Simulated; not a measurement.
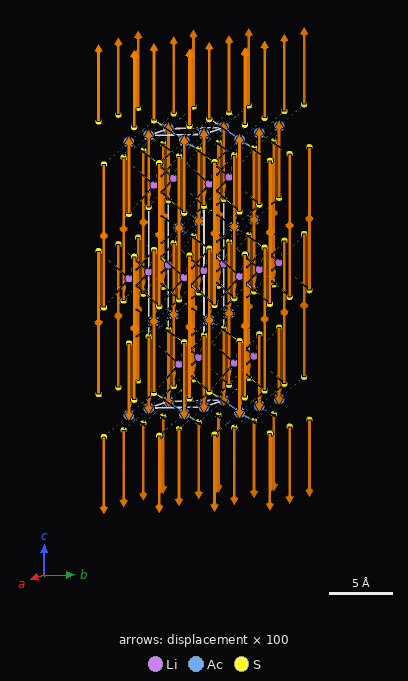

This is a relaxation of a crystal of LiAcS₂ (built on the NaFeO2 type) (coarse preliminary run). The starting structure is drawn; orange arrows show the displacements (the part carried along by the change of the cell is left out), 100 times their true length.

The picture is a ball-and-stick view of the conventional cell (3 times the calculation's cell), repeated 2 × 2 × 1 with one cell outlined, seen slightly off an axis. Lengths and directions refer to the drawn axes.

Case: volume 31.393 Å^3/atom.

Theory: DFT PBEsol, scalar-relativistic, plane waves, PAW.

Input
```yaml
crystal:
  lattice:
    - [2.2301612743, 1.2875842122, 7.2884096388]
    - [-2.2301612743, 1.2875842122, 7.2884096388]
    - [0.0, -2.575168424, 7.2884096388]
  atoms:
    - { symbol: Li, position: [0.5, 0.5, 0.5] }
    - { symbol: Ac, position: [0.0, 0.0, 0.0] }
    - { symbol: S, position: [0.2622821051, 0.2622821051, 0.2622821051] }
    - { symbol: S, position: [0.7377178949, 0.7377178949, 0.7377178949] }
basis:
  ecutwfc: 600
  ecutrho_ratio: 5
kpoints:
  mp_grid: { grid: [6, 6, 6] }
hamiltonian:
  xc: pbesol
scf:
  occupations: { method: gaussian, width: 0.05 }
output:
  forces: true
  stress: true
  eigenvalues: true
relax:
  f_tol: 0.04
  max_steps: 40
  cell: { stress_tol: 0.4, fix: [volume] }
```

Launched with:
```bash
dft run input.yaml --threads 4 --pin off --max-ram 4096MiB --backend cpu --events-out ev --progress --plain --runs-dir out
```

> Which element moves most?

Sulfur: up to 0.063 Å, against 0.000 Å for lithium.

> What did the optimiser do to the structure, and how much energy did it gain?

The largest moves relative to the cell, 0.063 Å, are those of S3 and S4. S3 goes along −c. Li and Ac stay in place. The drawn cell changes at constant volume: a = b 4.460 → 4.491 Å (+0.7 %), c 21.865 → 21.566 Å (−1.4 %). Near-neighbour distances that change, for instance: Li1–S3 3.317 → 3.274 Å, Ac2–S3 3.007 → 3.045 Å. The space group stays R-3m (No. 166). The energy falls by 5.2 meV per atom in 2 accepted moves (3 points after the start). The largest force component goes from 0.29 to 0.0083 eV/Å. The pressure goes from −4.30 to −5.43 GPa. At 1 point the geometry stayed and the basis and grid were re-selected for the new cell (energy shift of less than 0.05 meV per atom at most each time). The run took 23 s on 4 threads of Arm Neoverse N1, on a shared host, peak memory 0.79 GiB.
